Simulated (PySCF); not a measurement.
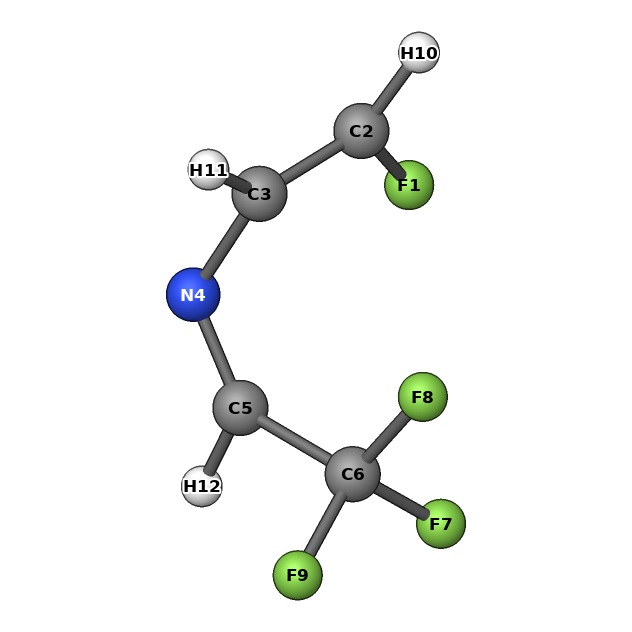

The questions are on isotropic NMR shieldings of the H atoms. Geometry: a frame of a GFN2-xTB molecular-dynamics simulation, not a minimum. Method: GIAO PBE0/pcSseg-1 NMR shielding, non-relativistic, gas phase (PySCF 2.14.0).

List the isotropic NMR shieldings of the H atoms.

```json
{"atom": "H10", "σ (ppm)": "25.10"}
{"atom": "H11", "σ (ppm)": "24.86"}
{"atom": "H12", "σ (ppm)": "24.15"}
```

The PBE0/pcSseg-1 NMR shielding run behind this (12 atoms in its input) took 48 s of wall time on one thread (processor not recorded).
